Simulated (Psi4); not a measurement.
**M06-L/aug-cc-pVDZ run of CH4AlCl (SMILES [CH3][AlH][Cl])**

Aim: the vertical electron affinity of CH4AlCl at M06-L/aug-cc-pVDZ, from 2 runs. 

The calculation is run with Psi4 1.11.

3 further runs of the same task are left out: 3 set aside as unsound or not needed.

## Step 1: The structure to begin with

CH4AlCl: 7 atoms, total charge 0, spin state singlet. As SMILES, `[CH3][AlH][Cl]`. Geometry: relaxed at PBE0-D4/def2-TZVP.

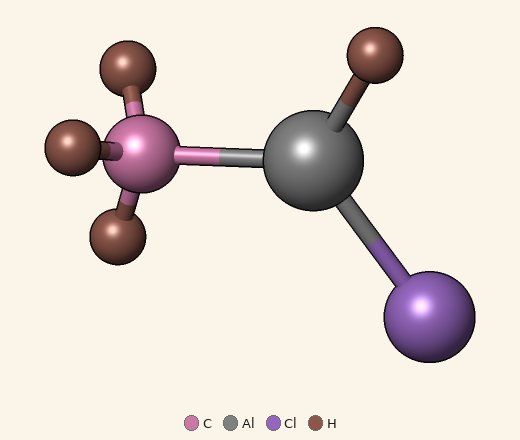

Viewed from a chosen angle; carbon pink, aluminium grey, chlorine purple, hydrogen brown.

## Step 2: Energy and forces at M06-L/aug-cc-pVDZ

Contents of ch4alcl.xyz:

```xyz
7
CH4AlCl
C     -0.712200     0.523000    -0.285500
Al     0.857100    -0.506700     0.197600
Cl     0.695700    -2.008100     1.663900
H     -0.538800     1.590300    -0.112400
H     -1.598400     0.225700     0.277700
H     -0.932100     0.413800    -1.352500
H      2.289900    -0.306000    -0.434600
```

Contents of calc.py:

```python
import psi4

psi4.set_memory('1600 MB')
psi4.set_num_threads(1)
psi4.core.set_output_file('output.dat', False)

with open('ch4alcl.xyz') as f:
    atoms = ''.join(f.readlines()[2:])
m = psi4.geometry('0 1\n' + atoms + 'symmetry c1\nno_reorient\nno_com')

options = {'basis': 'aug-cc-pVDZ', 'puream': True, 'e_convergence': 1e-09, 'd_convergence': 1e-08, 'scf_type': 'pk', 'dft_radial_points': 99, 'dft_spherical_points': 590}
psi4.set_options(options)

e_tot = psi4.gradient('m06-l')
print('gradient / Eh bohr^-1')
print(e_tot.np.round(6))
```

Command:

```sh
$ python calc.py
```

output.dat:

```text
gradient() will perform analytic gradient computation.

   => Loading Basis Set <=

    Name: AUG-CC-PVDZ
    Role: ORBITAL
    Keyword: BASIS

         ---------------------------------------------------------
                                   SCF
                              RKS Reference
                        1 Threads,   1525 MiB Core
         ---------------------------------------------------------

  ==> Geometry <==

    Molecular point group: c1
    Full point group: C1

    Geometry (in Angstrom), charge = 0, multiplicity = 1:

       Center              X                  Y                   Z               Mass
    ------------   -----------------  -----------------  -----------------  -----------------
         C           -0.712200000000     0.523000000000    -0.285500000000    12.000000000000
         AL           0.857100000000    -0.506700000000     0.197600000000    26.981538530000
         CL           0.695700000000    -2.008100000000     1.663900000000    34.968852682000
         H           -0.538800000000     1.590300000000    -0.112400000000     1.007825032230
         H           -1.598400000000     0.225700000000     0.277700000000     1.007825032230
         H           -0.932100000000     0.413800000000    -1.352500000000     1.007825032230
         H            2.289900000000    -0.306000000000    -0.434600000000     1.007825032230

  Running in c1 symmetry.

  Rotational constants: A =      0.66763  B =      0.05952  C =      0.05521 [cm^-1]
  Rotational constants: A =  20014.91403  B =   1784.39470  C =   1655.00796 [MHz]
  Nuclear repulsion =  125.578319224039177

  Charge       = 0
  Multiplicity = 1
  Electrons    = 40
  Nalpha       = 20
  Nbeta        = 20

  ==> Algorithm <==

  SCF Algorithm Type is PK.
  DIIS enabled.
  MOM disabled.
  Fractional occupation disabled.
  Guess Type is SAD.
  Energy threshold   = 1.00e-09
  Density threshold  = 1.00e-08
  Integral threshold = 1.00e-12

  ==> Primary Basis <==

  Basis Set: AUG-CC-PVDZ
    Blend: AUG-CC-PVDZ
    Number of shells: 51
    Number of basis functions: 113
    Number of Cartesian functions: 119
    Spherical Harmonics?: true
    Max angular momentum: 2

  ==> DFT Potential <==

   => LibXC <=

    Version 7.1.2

   => Composite Functional: M06-L <=

    M06-L Meta-GGA XC Functional

    Deriv               =              1
    GGA                 =           TRUE
    Meta                =           TRUE

    Exchange Hybrid     =          FALSE
    MP2 Hybrid          =          FALSE

   => Exchange Functionals <=

    1.0000   XC_MGGA_X_M06_L

   => Correlation Functionals <=

    1.0000   XC_MGGA_C_M06_L

   => LibXC Density Thresholds  <==

    XC_MGGA_C_M06_L:  1.00E-12
    XC_MGGA_X_M06_L:  1.00E-15

   => Molecular Quadrature <=

    Radial Scheme          =       TREUTLER
    Pruning Scheme         =           NONE
    Nuclear Scheme         =       TREUTLER

    Blocking Scheme        =         OCTREE
    BS radius alpha        =              1
    Pruning alpha          =              1
    Radial Points          =             99
    Spherical Points       =            590
    Total Points           =         393660
    Total Blocks           =           2871
    Max Points             =            256
    Max Functions          =            113
    Weights Tolerance      =       1.00E-15

  ==> Integral Setup <==

  Using in-core PK algorithm.
   Calculation information:
      Number of atoms:                   7
      Number of AO shells:              51
      Number of primitives:            159
      Number of atomic orbitals:       119
      Number of basis functions:       113

      Integral cutoff                 1.00e-12
      Number of threads:                 1

  Performing in-core PK
  Using 41492922 doubles for integral storage.
  We computed 873069 shell quartets total.
  Whereas there are 879801 unique shell quartets.

  ==> DiskJK: Disk-Based J/K Matrices <==

    J tasked:                  Yes
    K tasked:                   No
    wK tasked:                  No
    Memory [MiB]:             1029
    Schwarz Cutoff:          1E-12

  Cached 3.7% of DFT collocation blocks in 0.113 [GiB].

  Minimum eigenvalue in the overlap matrix is 5.5075542358E-04.
  Reciprocal condition number of the overlap matrix is 5.7183809107E-05.
    Using symmetric orthogonalization.

  ==> Pre-Iterations <==

  SCF Guess: Superposition of Atomic Densities via on-the-fly atomic UHF (no occupation information).

   -------------------------
    Irrep   Nso     Nmo
   -------------------------
     A        113     113
   -------------------------
    Total     113     113
   -------------------------

  ==> Iterations <==

                        Total Energy        Delta E     RMS |[F,P]|

   @RKS iter SAD:  -742.57296007519108   -7.42573e+02   0.00000e+00
   @RKS iter   1:  -742.80625301765656   -2.33293e-01   7.60360e-03 DIIS/ADIIS
   @RKS iter   2:  -742.41833185340829    3.87921e-01   9.27883e-03 DIIS/ADIIS
   @RKS iter   3:  -743.19657577324108   -7.78244e-01   1.00723e-03 DIIS/ADIIS
   @RKS iter   4:  -743.20440757122537   -7.83180e-03   4.68847e-04 DIIS/ADIIS
   @RKS iter   5:  -743.20603034062344   -1.62277e-03   1.12662e-04 DIIS/ADIIS
   @RKS iter   6:  -743.20612775852987   -9.74179e-05   4.39909e-05 DIIS
   @RKS iter   7:  -743.20614542619376   -1.76677e-05   8.02858e-06 DIIS
   @RKS iter   8:  -743.20614605455842   -6.28365e-07   1.66627e-06 DIIS
   @RKS iter   9:  -743.20614608624498   -3.16866e-08   4.06006e-07 DIIS
   @RKS iter  10:  -743.20614608784774   -1.60276e-09   1.42520e-07 DIIS
   @RKS iter  11:  -743.20614608802293   -1.75191e-10   3.08518e-08 DIIS
   @RKS iter  12:  -743.20614608803146   -8.52651e-12   9.01810e-09 DIIS
  Energy and wave function converged.

  ==> Post-Iterations <==

   Electrons on quadrature grid:
      Ntotal   =   39.9999977609 ; deviation = -2.239e-06

    Orbital Energies [Eh]
    ---------------------

    Doubly Occupied:

       1A   -101.169649     2A    -55.803962     3A    -10.041366
       4A     -9.392885     5A     -7.096403     6A     -7.092719
       7A     -7.091513     8A     -4.130503     9A     -2.642118
      10A     -2.636315    11A     -2.631827    12A     -0.772780
      13A     -0.657721    14A     -0.395326    15A     -0.373207
      16A     -0.371307    17A     -0.316048    18A     -0.304146
      19A     -0.302841    20A     -0.263644

    Virtual:

      21A     -0.053978    22A     -0.016984    23A      0.002557
      24A      0.012091    25A      0.014622    26A      0.025835
      27A      0.041089    28A      0.045310    29A      0.049326
      30A      0.058412    31A      0.075091    32A      0.077277
      33A      0.085451    34A      0.097344    35A      0.110594
      36A      0.111804    37A      0.119546    38A      0.129265
      39A      0.132265    40A      0.145343    41A      0.145445
      42A      0.159816    43A      0.185764    44A      0.186459
      45A      0.207135    46A      0.214235    47A      0.250720
      48A      0.252071    49A      0.264946    50A      0.288376
      51A      0.289758    52A      0.294329    53A      0.301339
      54A      0.318092    55A      0.330436    56A      0.333024
      57A      0.346649    58A      0.348971    59A      0.385771
      60A      0.392751    61A      0.412508    62A      0.430114
      63A      0.440773    64A      0.457268    65A      0.465380
      66A      0.489770    67A      0.507486    68A      0.516367
      69A      0.528521    70A      0.555201    71A      0.585382
      72A      0.611811    73A      0.613717    74A      0.615706
      75A      0.683662    76A      0.701849    77A      0.709666
      78A      0.739776    79A      0.754983    80A      0.771215
      81A      0.841434    82A      0.861156    83A      0.876472
      84A      0.878746    85A      0.979610    86A      1.032143
      87A      1.154620    88A      1.170734    89A      1.176205
      90A      1.188793    91A      1.222701    92A      1.235898
      93A      1.258765    94A      1.275492    95A      1.408146
      96A      1.488068    97A      1.560590    98A      1.640381
      99A      1.732089   100A      1.758008   101A      1.801283
     102A      1.820393   103A      1.864647   104A      1.876691
     105A      1.921931   106A      1.929478   107A      2.019661
     108A      2.170880   109A      2.280918   110A      2.340630
     111A      2.557559   112A      2.624376   113A      2.633509

    Final Occupation by Irrep:
              A
    DOCC [    20 ]
    NA   [    20 ]
    NB   [    20 ]

  @RKS Final Energy:  -743.20614608803146

   => Energetics <=

    Nuclear Repulsion Energy =            125.5783192240391770
    One-Electron Energy =               -1276.4949350820936615
    Two-Electron Energy =                 461.5994990660057056
    DFT Exchange-Correlation Energy =     -53.8890292959826738
    Empirical Dispersion Energy =           0.0000000000000000
    VV10 Nonlocal Energy =                  0.0000000000000000
    Total Energy =                       -743.2061460880314598

Computation Completed

Properties will be evaluated at   0.000000,   0.000000,   0.000000 [a0]

Properties computed using the SCF density matrix

 Multipole Moments:

 ------------------------------------------------------------------------------------
     Multipole            Electronic (a.u.)      Nuclear  (a.u.)        Total (a.u.)
 ------------------------------------------------------------------------------------

 L = 1.  Multiply by 2.5417464519 to convert [e a0] to [Debye]
 Dipole X            :        -34.0495748           33.8574671           -0.1921077
 Dipole Y            :         67.9718485          -67.3933028            0.5785457
 Dipole Z            :        -52.4927204           52.0058299           -0.4868905
 Magnitude           :                                                    0.7801813

 ------------------------------------------------------------------------------------

	total time  =         74 seconds =       1.23 minutes

         ------------------------------------------------------------
                                   SCF GRAD
         ------------------------------------------------------------

  ==> Geometry <==

    Molecular point group: c1
    Full point group: C1

    Geometry (in Angstrom), charge = 0, multiplicity = 1:

       Center              X                  Y                   Z               Mass
    ------------   -----------------  -----------------  -----------------  -----------------
         C           -0.712200000000     0.523000000000    -0.285500000000    12.000000000000
         AL           0.857100000000    -0.506700000000     0.197600000000    26.981538530000
         CL           0.695700000000    -2.008100000000     1.663900000000    34.968852682000
         H           -0.538800000000     1.590300000000    -0.112400000000     1.007825032230
         H           -1.598400000000     0.225700000000     0.277700000000     1.007825032230
         H           -0.932100000000     0.413800000000    -1.352500000000     1.007825032230
         H            2.289900000000    -0.306000000000    -0.434600000000     1.007825032230

  Nuclear repulsion =  125.578319224039177

  ==> Basis Set <==

  Basis Set: AUG-CC-PVDZ
    Blend: AUG-CC-PVDZ
    Number of shells: 51
    Number of basis functions: 113
    Number of Cartesian functions: 119
    Spherical Harmonics?: true
    Max angular momentum: 2

  ==> DirectJKGrad: Integral-Direct SCF Gradients <==

    Gradient:                    1
    J tasked:                  Yes
    K tasked:                   No
    wK tasked:                  No
    Integrals threads:           1
    Schwarz Cutoff:          1E-12

  ==> DFT Potential <==

   => LibXC <=

    Version 7.1.2

   => Composite Functional: M06-L <=

    M06-L Meta-GGA XC Functional

    Deriv               =              1
    GGA                 =           TRUE
    Meta                =           TRUE

    Exchange Hybrid     =          FALSE
    MP2 Hybrid          =          FALSE

   => Exchange Functionals <=

    1.0000   XC_MGGA_X_M06_L

   => Correlation Functionals <=

    1.0000   XC_MGGA_C_M06_L

   => LibXC Density Thresholds  <==

    XC_MGGA_C_M06_L:  1.00E-12
    XC_MGGA_X_M06_L:  1.00E-15

   => Molecular Quadrature <=

    Radial Scheme          =       TREUTLER
    Pruning Scheme         =           NONE
    Nuclear Scheme         =       TREUTLER

    Blocking Scheme        =         OCTREE
    BS radius alpha        =              1
    Pruning alpha          =              1
    Radial Points          =             99
    Spherical Points       =            590
    Total Points           =         393660
    Total Blocks           =           2871
    Max Points             =            256
    Max Functions          =            113
    Weights Tolerance      =       1.00E-15

  -Total Gradient:
     Atom            X                  Y                   Z
    ------   -----------------  -----------------  -----------------
       1       -0.003504639344     0.002657491031    -0.001573316270
       2       -0.002900185846    -0.006737238819     0.007240817671
       3        0.000627903671     0.006242238949    -0.006069269903
       4        0.000132143947    -0.003291450347    -0.000139837691
       5        0.003398279117     0.000493468729    -0.001521531087
       6        0.001137560922    -0.000187017736     0.003159987107
       7        0.001053109086     0.000626674592    -0.000892226304

	total time  =         36 seconds =       0.60 minutes
```

Standard output:

```text
gradient / Eh bohr^-1
[[-0.003505  0.002657 -0.001573]
 [-0.0029   -0.006737  0.007241]
 [ 0.000628  0.006242 -0.006069]
 [ 0.000132 -0.003291 -0.00014 ]
 [ 0.003398  0.000493 -0.001522]
 [ 0.001138 -0.000187  0.00316 ]
 [ 0.001053  0.000627 -0.000892]]
```

Wall time 1.9 min (1 thread of Intel Xeon Platinum 8223CL at 3.00GHz (Skylake/Cascade Lake), shared host); peak memory 0.74 GiB.

(Part 1 of 2 ends here.)
